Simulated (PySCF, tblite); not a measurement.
# C₄H₈S: changes of charge, electronic excitations, EPR parameters

Aim: compute the changes of charge, electronic excitations, EPR parameters of C₄H₈S (`C1CCSC1`).

Computed with tblite 0.8.0 and PySCF 2.14.0 and routines of our own; the level stands in each step. Atoms count from 0.

## Step 1: The system as given

13 atoms, charge 0, multiplicity 1; geometry from: start built from the parent or by distance geometry.

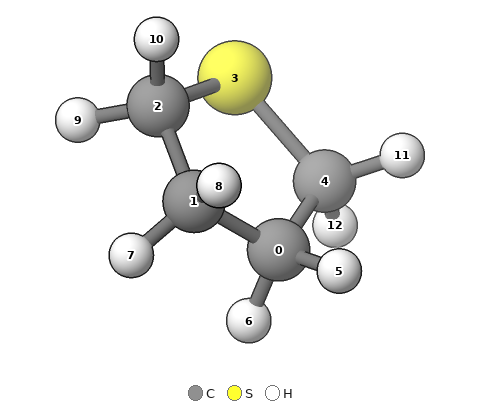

The starting geometry (carbon grey, sulfur yellow, hydrogen white).

## Step 2: Optimising the geometry with GFN2-xTB

Job settings and geometry (Å):

```
{"job": {"kind": "relax", "xc": "GFN2-xTB", "basis": "xTB"}, "charge": 0, "multiplicity": 1}
C      0.587100    -0.818200    -0.110000
C     -0.859900    -0.524800     0.044700
C     -1.180300     0.899600     0.028700
S      0.359800     1.820800    -0.122700
C      1.437800     0.374800     0.057200
H      0.875600    -1.545800     0.674800
H      0.746900    -1.284900    -1.111400
H     -1.412700    -1.043400    -0.736600
H     -1.243100    -0.957900     1.016900
H     -1.768000     1.091200    -0.919000
H     -1.774200     1.264100     0.896000
H      2.022600     0.363300     0.995300
H      2.199600     0.362100    -0.749400
```

Launch:

```console
OMP_NUM_THREADS=1 python redox_run.py task.json out
```

The driver reads the jobs from task.json and runs them one after another.

The program printed:

```text
step      E/eV     max force
  0    -431.86071    3.235
  1    -432.10280    0.614
  2    -432.13484    0.574
  3    -432.20072    0.428
  4    -432.21374    0.425
  5    -432.22641    0.228
  6    -432.23227    0.171
  7    -432.23605    0.162
  8    -432.23815    0.151
  9    -432.23994    0.132
 10    -432.24172    0.130
 11    -432.24367    0.122
 12    -432.24596    0.146
 13    -432.24926    0.180
 14    -432.25473    0.241
 15    -432.26415    0.401
 16    -432.27984    0.504
 17    -432.30309    0.483
 18    -432.33207    0.426
 19    -432.35393    0.408
 20    -432.37016    0.391
 21    -432.36662    0.395
 22    -432.38963    0.220
 23    -432.39540    0.183
 24    -432.40354    0.182
 25    -432.40676    0.198
 26    -432.41194    0.137
 27    -432.41380    0.113
 28    -432.41517    0.112
 29    -432.41653    0.102
 30    -432.41823    0.124
 31    -432.41946    0.082
 32    -432.42015    0.065
 33    -432.42062    0.059
 34    -432.42117    0.064
 35    -432.42192    0.082
 36    -432.42286    0.079
 37    -432.42391    0.087
 38    -432.42518    0.110
 39    -432.42712    0.146
 40    -432.43030    0.219
 41    -432.43467    0.255
 42    -432.44010    0.189
 43    -432.44451    0.130
 44    -432.44716    0.145
 45    -432.45064    0.186
 46    -432.45362    0.168
 47    -432.45656    0.111
 48    -432.45776    0.069
 49    -432.45839    0.057
 50    -432.45871    0.048
 51    -432.45899    0.040
 52    -432.45920    0.033
 53    -432.45940    0.030
 54    -432.45950    0.019
 55    -432.45953    0.015
 56    -432.45955    0.011
 57    -432.45957    0.011
 58    -432.45958    0.009
```

The steps of the relaxation: (not every step is listed)

```
step  energy from step 0 (eV)  largest force (eV/Å)
   0                   0.0000                3.2350
   1                  -0.2421                0.6140
   2                  -0.2741                0.5738
   3                  -0.3400                0.4285
   4                  -0.3530                0.4255
   5                  -0.3657                0.2275
   6                  -0.3716                0.1708
   7                  -0.3753                0.1618
   8                  -0.3774                0.1514
  12                  -0.3853                0.1457
  16                  -0.4191                0.5035
  20                  -0.5095                0.3906
  24                  -0.5428                0.1816
  28                  -0.5545                0.1124
  32                  -0.5594                0.0648
  36                  -0.5622                0.0787
  40                  -0.5696                0.2191
  44                  -0.5865                0.1446
  48                  -0.5971                0.0691
  52                  -0.5985                0.0326
  53                  -0.5987                0.0296
  54                  -0.5988                0.0193
  55                  -0.5988                0.0150
  56                  -0.5988                0.0109
  57                  -0.5989                0.0107
  58                  -0.5989                0.0085
```

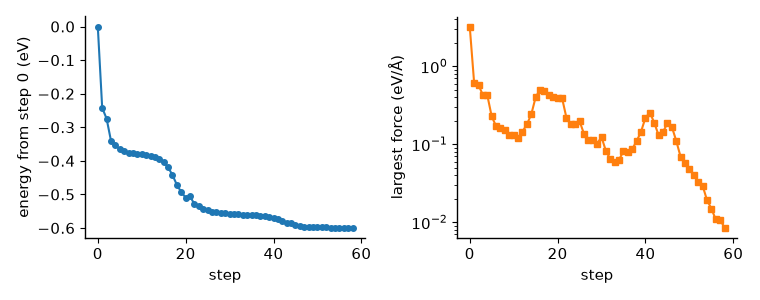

Energy and largest force along the relaxation.

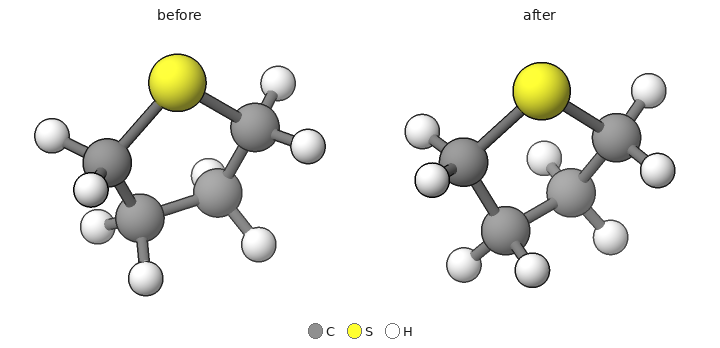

Before and after, at one scale.

Close pairs (by a distance rule), those that changed most:

```
  bond  before (Å)  after (Å)  change (Å)
 C1–C2       1.460      1.520      +0.059
 C0–C4       1.475      1.519      +0.045
 C2–H9       1.131      1.091      -0.041
 C0–C1       1.485      1.525      +0.040
 C1–H8       1.131      1.092      -0.039
 C2–S3       1.801      1.832      +0.031
C2–H10       1.113      1.088      -0.025
 C0–H6       1.116      1.092      -0.024
```

The next job starts from the end point, and lists it.

## Step 3: Harmonic vibrations with GFN2-xTB

Job settings and geometry (Å):

```
{"job": {"kind": "ir", "xc": "GFN2-xTB", "basis": "xTB"}, "charge": 0, "multiplicity": 1}
C      0.544909    -0.841588    -0.291977
C     -0.843242    -0.553009     0.268705
C     -1.171604     0.872056    -0.144014
S      0.387418     1.819639     0.018883
C      1.423201     0.315559     0.153548
H      0.939837    -1.791272     0.069764
H      0.500183    -0.874579    -1.382471
H     -1.590169    -1.249744    -0.113137
H     -0.820275    -0.628116     1.357926
H     -1.486758     0.927500    -1.186582
H     -1.924520     1.340280     0.486027
H      1.726861     0.213798     1.196120
H      2.305381     0.450447    -0.468247
```

The program printed:

```text
mode    cm-1     km/mol
  1     108.7      4.97
  2     273.9      0.03
  3     449.3      0.18
  4     514.5      2.43
  5     700.5      5.73
  6     706.7      0.72
  7     829.1      2.68
  8     879.0      0.36
  9     908.1      1.91
 10     951.4      0.89
 11    1016.8      0.01
 12    1023.4      0.84
 13    1052.6      1.01
 14    1094.3      0.14
 15    1131.6      1.37
 16    1187.0      0.70
 17    1203.2      2.90
 18    1245.0     11.40
 19    1247.7      6.97
 20    1306.2      0.23
 21    1327.5      0.85
 22    1456.9      1.31
 23    1462.1      0.44
 24    1476.2      1.30
 25    1488.4      0.11
 26    2969.3      1.69
 27    2970.8      5.78
 28    2979.9      3.05
 29    2991.9     90.56
 30    2993.1     19.85
 31    2999.1     45.09
 32    3015.5      1.60
 33    3016.5     32.17
ZPE 292.942  H(298)-E 309.024  G(298)-E 219.542 kJ/mol  S 300.12 J/(mol K)
```

Hardware: 1 thread of Arm Neoverse V2, shared host.

The strongest bands and the atoms that carry them (share of the mass-weighted mode):

```
cm⁻¹  km/mol                                  atoms
 700     5.7              S3 28 %, C2 26 %, C4 22 %
1245    11.4                      H9 25 %, H11 24 %
1248     7.0  H11 17 %, H9 16 %, H12 11 %, H10 11 %
2971     5.8                      H9 38 %, H11 35 %
2992    90.6                       H6 39 %, H8 33 %
2993    19.9                       H7 57 %, H5 31 %
2999    45.1                       H5 55 %, H7 28 %
3016    32.2                     H12 50 %, H10 40 %
```

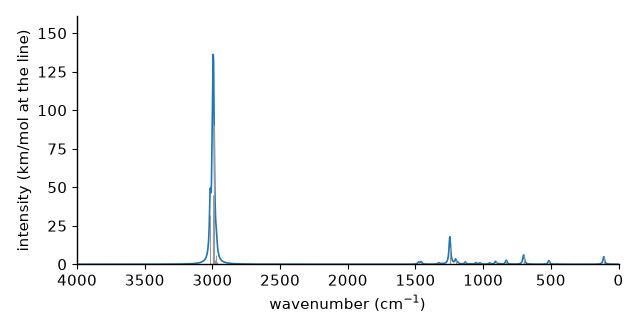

The infrared spectrum from these modes, unscaled. Lines are broadened to a width of 14 cm⁻¹ (Lorentzian).

## Step 4: Geometry optimisation at PBE0-D3(BJ)/def2-SVP

The job, as its differences from that of step 3:

```diff
@@ -1,2 +1,2 @@
-{"job": {"kind": "ir", "xc": "GFN2-xTB", "basis": "xTB"}, "charge": 0, "multiplicity": 1}
+{"job": {"xc": "PBE0", "basis": "def2-SVP", "d3": "d3bj", "grid": 1, "kind": "geom"}, "charge": 0, "multiplicity": 1}
 C      0.544909    -0.841588    -0.291977
```

The program printed:

```text
step   0  E = -554.87746633  max force = 0.008876
step   1  E = -554.87841904  max force = 0.001733
step   2  E = -554.87843172  max force = 0.000055
optimisation converged
```

It took 13 s on 1 thread of Arm Neoverse V2, shared host; peak memory 0.48 GiB.

The steps of the relaxation:

```
step  energy from step 0 (eV)  largest force component (eV/Å)
   0                   0.0000                          0.4564
   1                  -0.0259                          0.0891
   2                  -0.0263                          0.0028
```

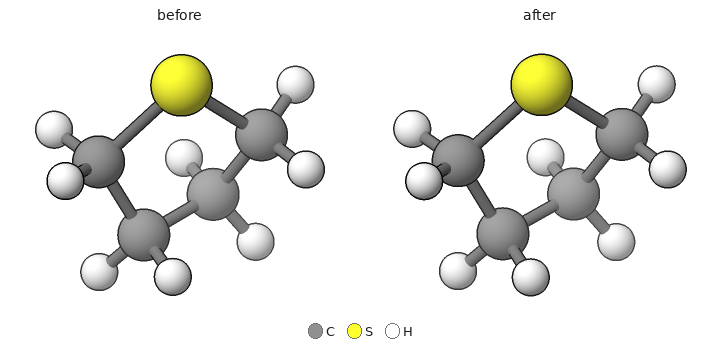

The geometry before (left) and after (right).

Distances of close pairs at the start and the end, largest changes first:

```
  bond  before (Å)  after (Å)  change (Å)
C2–H10       1.088      1.100      +0.012
C4–H12       1.088      1.100      +0.012
 C0–H5       1.090      1.102      +0.011
 C1–H7       1.090      1.102      +0.011
 C0–H6       1.092      1.103      +0.011
 C2–H9       1.091      1.101      +0.011
 C1–H8       1.092      1.103      +0.011
C4–H11       1.091      1.101      +0.011
```

The next job starts from the end point, and lists it.

```
                         at the end point                value
  point group (found at 0.08 Å tolerance)                   C2
rotational constants (GHz, main isotopes)  6.041, 4.373, 2.802
                        dipole moment (D)                 2.03
```

## Step 5: Harmonic vibrations (C₄H₈S): PBE0-D3(BJ)/def2-SVP

Job settings and geometry (Å):

```
{"job": {"xc": "PBE0", "basis": "def2-SVP", "d3": "d3bj", "grid": 2, "kind": "hessian"}, "charge": 0, "multiplicity": 1}
C      0.550869    -0.838361    -0.280464
C     -0.847842    -0.549544     0.249399
C     -1.170573     0.884205    -0.150394
S      0.389081     1.829328     0.030237
C      1.426912     0.324875     0.165993
H      0.946917    -1.800543     0.081738
H      0.526806    -0.883907    -1.382173
H     -1.599459    -1.253917    -0.141439
H     -0.851770    -0.637974     1.348758
H     -1.510053     0.940242    -1.196740
H     -1.944380     1.338764     0.485013
H      1.752124     0.201585     1.211115
H      2.323356     0.446387    -0.459094
```

The program printed:

```text
coarse grid: 10928 points
cycle   1  E = -554.7995141180  dE =  4.056e-01  |g| = 2.419e-01  |ddm| = 3.612e+00
cycle   2  E = -554.8037614390  dE = -4.247e-03  |g| = 2.354e-01  |ddm| = 6.840e-01
cycle   3  E = -554.8181998493  dE = -1.444e-02  |g| = 3.861e-02  |ddm| = 2.835e-01
cycle   4  E = -554.8185457618  dE = -3.459e-04  |g| = 1.405e-02  |ddm| = 9.632e-02
cycle   5  E = -554.8186000900  dE = -5.433e-05  |g| = 4.320e-03  |ddm| = 3.101e-02
cycle   6  E = -554.8186048243  dE = -4.734e-06  |g| = 6.576e-04  |ddm| = 4.929e-03
final grid: 99560 points
cycle   7  E = -554.8784478400  dE = -2.068e-05  |g| = 8.213e-03  |ddm| = 2.680e-02
cycle   8  E = -554.8784331110  dE =  1.473e-05  |g| = 1.106e-02  |ddm| = 2.238e-02
cycle   9  E = -554.8784658359  dE = -3.272e-05  |g| = 4.992e-04  |ddm| = 1.416e-02
cycle  10  E = -554.8784658994  dE = -6.349e-08  |g| = 1.151e-04  |ddm| = 8.039e-04
cycle  11  E = -554.8784659025  dE = -3.099e-09  |g| = 3.648e-05  |ddm| = 1.858e-04
cycle  12  E = -554.8784659028  dE = -3.499e-10  |g| = 7.539e-06  |ddm| = 6.426e-05
cycle  13  E = -554.8784659028  dE = -1.364e-11  |g| = 1.536e-06  |ddm| = 1.358e-05
converged SCF energy = -554.8784659028

mode    cm-1
  1     118.0
  2     295.6
  3     485.2
  4     519.1
  5     700.4
  6     708.6
  7     833.5
  8     885.8
  9     904.7
 10     914.6
 11     988.5
 12    1035.2
 13    1059.9
 14    1064.9
 15    1165.3
 16    1213.0
 17    1234.7
 18    1272.2
 19    1296.6
 20    1330.1
 21    1360.8
 22    1450.5
 23    1453.0
 24    1466.1
 25    1481.7
 26    3066.8
 27    3066.8
 28    3078.0
 29    3078.6
 30    3124.4
 31    3131.3
 32    3149.3
 33    3150.3
ZPE 299.566  H(298)-E 315.436  G(298)-E 226.356 kJ/mol  S 298.78 J/(mol K)
```

It took 3.9 min on 1 thread of Arm Neoverse V2, shared host; peak memory 1.6 GiB.

Zero-point energy 299.57 kJ/mol (xTB gave 292.94).

## Step 6: Single point (C₄H₈S): wB97X-D3(BJ)/ma-def2-TZVP

Geometry: PBE0-D3(BJ)/def2-SVP.

The job, as its differences from that of step 5:

```diff
@@ -1,2 +1,2 @@
-{"job": {"xc": "PBE0", "basis": "def2-SVP", "d3": "d3bj", "grid": 2, "kind": "hessian"}, "charge": 0, "multiplicity": 1}
+{"job": {"kind": "sp", "xc": "wB97X", "basis": "ma-def2-TZVP", "d3": "d3bj", "grid": 2}, "charge": 0, "multiplicity": 1}
 C      0.550869    -0.838361    -0.280464
```

The program printed:

```text
coarse grid: 10928 points
cycle   1  E = -555.5977923735  dE =  6.995e-01  |g| = 2.612e-01  |ddm| = 2.481e+00
cycle   2  E = -555.6167466211  dE = -1.895e-02  |g| = 1.668e-01  |ddm| = 5.934e-01
cycle   3  E = -555.6230680109  dE = -6.321e-03  |g| = 4.060e-02  |ddm| = 2.465e-01
cycle   4  E = -555.6235383189  dE = -4.703e-04  |g| = 1.058e-02  |ddm| = 6.049e-02
cycle   5  E = -555.6235801650  dE = -4.185e-05  |g| = 4.233e-03  |ddm| = 2.637e-02
cycle   6  E = -555.6235860849  dE = -5.920e-06  |g| = 9.980e-04  |ddm| = 1.302e-02
final grid: 99560 points
cycle   7  E = -555.6144652030  dE = -4.564e-05  |g| = 3.564e-03  |ddm| = 4.732e-02
cycle   8  E = -555.6144664477  dE = -1.245e-06  |g| = 3.039e-03  |ddm| = 6.000e-03
cycle   9  E = -555.6144685365  dE = -2.089e-06  |g| = 2.289e-04  |ddm| = 3.144e-03
cycle  10  E = -555.6144685646  dE = -2.807e-08  |g| = 8.829e-05  |ddm| = 1.358e-03
cycle  11  E = -555.6144685674  dE = -2.847e-09  |g| = 2.738e-05  |ddm| = 3.887e-04
converged SCF energy = -555.6144685674
```

It took 17 s on 1 thread of Arm Neoverse V2, shared host; peak memory 0.73 GiB.

The fields below are evaluated on a grid from the run's orbitals.

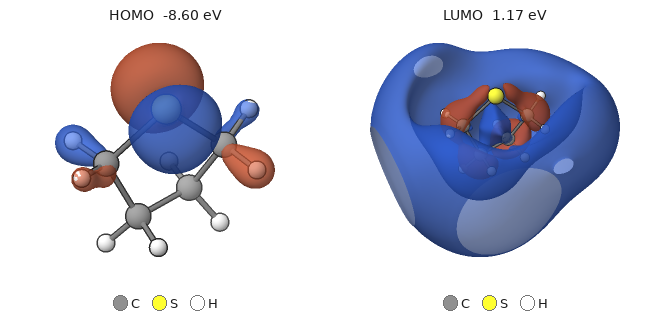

wB97X/ma-def2-TZVP orbitals near the gap, drawn at the value that encloses 70 % of each; the two colours are the two signs. The LUMO is diffuse and is cut off by the edge of the grid.

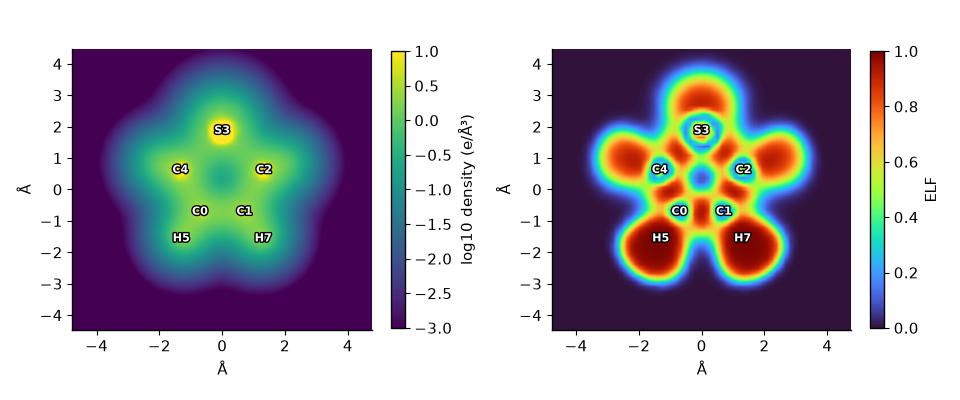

Density (left) and ELF (right) in a plane through or near 7 of the atoms.

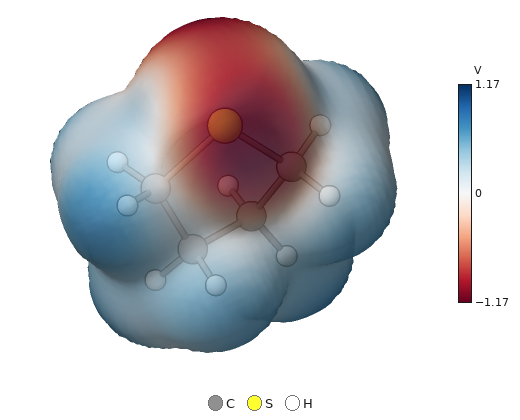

The potential that a unit positive charge feels on the 0.002 e/bohr³ surface, from -1.17 V near S3 to 0.79 V near H7.

## Step 7: Single point (C4H8S+ (doublet)): wB97X-D3(BJ)/ma-def2-TZVP

Geometry: PBE0-D3(BJ)/def2-SVP, that of another charge or spin state.

The job, as its differences from that of step 6:

```diff
@@ -1,2 +1,2 @@
-{"job": {"kind": "sp", "xc": "wB97X", "basis": "ma-def2-TZVP", "d3": "d3bj", "grid": 2}, "charge": 0, "multiplicity": 1}
+{"job": {"kind": "sp", "xc": "wB97X", "basis": "ma-def2-TZVP", "d3": "d3bj", "grid": 2}, "charge": 1, "multiplicity": 2}
 C      0.550869    -0.838361    -0.280464
```

The program printed:

```text
final grid: 99560 points
cycle   1  E = -555.2861024282  dE = -3.593e-02  |g| = 1.892e-01  |ddm| = 5.942e-01
cycle   2  E = -555.2962273029  dE = -1.012e-02  |g| = 1.286e-01  |ddm| = 3.240e-01
cycle   3  E = -555.3029126399  dE = -6.685e-03  |g| = 8.080e-03  |ddm| = 1.213e-01
cycle   4  E = -555.3030198450  dE = -1.072e-04  |g| = 4.566e-03  |ddm| = 1.634e-02
cycle   5  E = -555.3030558554  dE = -3.601e-05  |g| = 2.090e-03  |ddm| = 9.065e-03
cycle   6  E = -555.3030647743  dE = -8.919e-06  |g| = 5.865e-04  |ddm| = 4.429e-03
cycle   7  E = -555.3030657900  dE = -1.016e-06  |g| = 1.382e-04  |ddm| = 2.019e-03
cycle   8  E = -555.3030658259  dE = -3.592e-08  |g| = 4.506e-05  |ddm| = 4.225e-04
cycle   9  E = -555.3030658296  dE = -3.696e-09  |g| = 1.806e-05  |ddm| = 1.273e-04
converged SCF energy = -555.3030658296
```

It took 25 s on 1 thread of Arm Neoverse V2, shared host; peak memory 0.81 GiB.

## Step 8: Geometry optimisation with GFN2-xTB

This step treats C4H8S+ (doublet), labelled `C1CC[S+]C1` (the label fixes atoms and charge, not where charge and spin sit).

Job settings and geometry (Å):

```
{"job": {"kind": "relax", "xc": "GFN2-xTB", "basis": "xTB"}, "charge": 1, "multiplicity": 2}
C      0.567100    -0.844500    -0.285700
C     -0.858600    -0.540900     0.226400
C     -1.153100     0.876600    -0.147200
S      0.386600     1.843900     0.009600
C      1.423700     0.321000     0.177300
H      0.935900    -1.802300     0.073000
H      0.527200    -0.878100    -1.393200
H     -1.588000    -1.244900    -0.136400
H     -0.842800    -0.644800     1.347500
H     -1.519400     0.937600    -1.191400
H     -1.951300     1.334800     0.478100
H      1.743700     0.194900     1.211000
H      2.312200     0.448700    -0.442500
```

The program printed:

```text
step      E/eV     max force
  0    -419.47655    1.864
  1    -419.55317    0.733
  2    -419.56982    0.358
  3    -419.58194    0.254
  4    -419.58615    0.193
  5    -419.59006    0.169
  6    -419.59259    0.143
  7    -419.59492    0.140
  8    -419.59618    0.100
  9    -419.59706    0.071
 10    -419.59768    0.056
 11    -419.59812    0.053
 12    -419.59835    0.049
 13    -419.59850    0.047
 14    -419.59866    0.038
 15    -419.59883    0.046
 16    -419.59897    0.031
 17    -419.59905    0.028
 18    -419.59913    0.026
 19    -419.59922    0.036
 20    -419.59932    0.036
 21    -419.59941    0.025
 22    -419.59951    0.029
 23    -419.59966    0.041
 24    -419.59986    0.063
 25    -419.60004    0.052
 26    -419.60012    0.022
 27    -419.60016    0.013
 28    -419.60018    0.014
 29    -419.60020    0.017
 30    -419.60021    0.011
 31    -419.60021    0.004
```

Relaxation path:

```
step  energy from step 0 (eV)  largest force (eV/Å)
   0                   0.0000                1.8636
   1                  -0.0766                0.7329
   2                  -0.0933                0.3582
   3                  -0.1054                0.2536
   4                  -0.1096                0.1934
   5                  -0.1135                0.1689
   6                  -0.1160                0.1432
   7                  -0.1184                0.1396
   8                  -0.1196                0.1005
   9                  -0.1205                0.0710
  10                  -0.1211                0.0560
  11                  -0.1216                0.0528
  12                  -0.1218                0.0490
  13                  -0.1220                0.0466
  14                  -0.1221                0.0380
  15                  -0.1223                0.0460
  16                  -0.1224                0.0309
  17                  -0.1225                0.0280
  18                  -0.1226                0.0256
  19                  -0.1227                0.0365
  20                  -0.1228                0.0358
  21                  -0.1229                0.0252
  22                  -0.1230                0.0287
  23                  -0.1231                0.0413
  24                  -0.1233                0.0625
  25                  -0.1235                0.0520
  26                  -0.1236                0.0220
  27                  -0.1236                0.0129
  28                  -0.1236                0.0140
  29                  -0.1236                0.0173
  30                  -0.1237                0.0106
  31                  -0.1237                0.0041
```

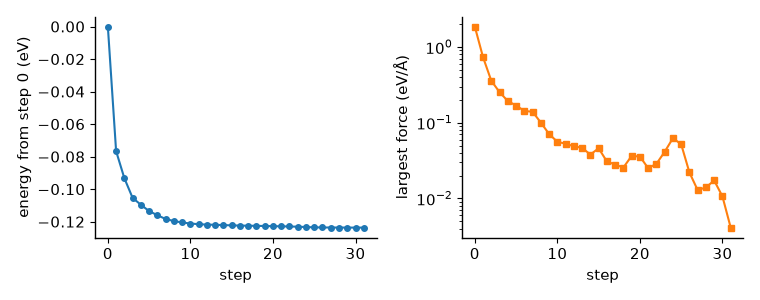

Energy and largest force along the relaxation.

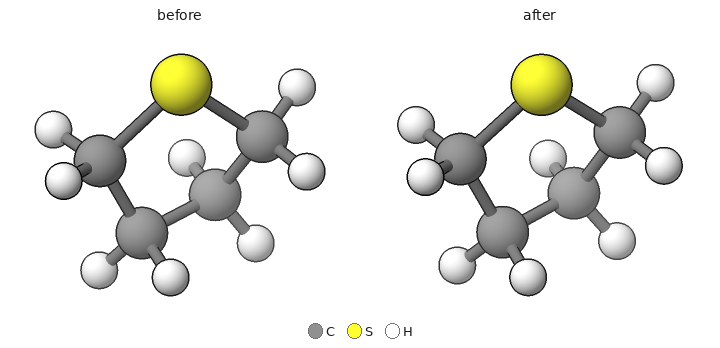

Before and after, at one scale.

Close pairs (by a distance rule), those that changed most:

```
  bond  before (Å)  after (Å)  change (Å)
 S3–C4       1.850      1.795      -0.056
 C1–H8       1.126      1.092      -0.034
 C2–S3       1.825      1.794      -0.031
 C1–C2       1.495      1.521      +0.026
C2–H10       1.113      1.091      -0.022
 C0–C1       1.545      1.525      -0.020
 C0–H6       1.109      1.092      -0.017
 C1–H7       1.077      1.089      +0.012
```

The end geometry stands in the next job.

[end of part 1 of 3]
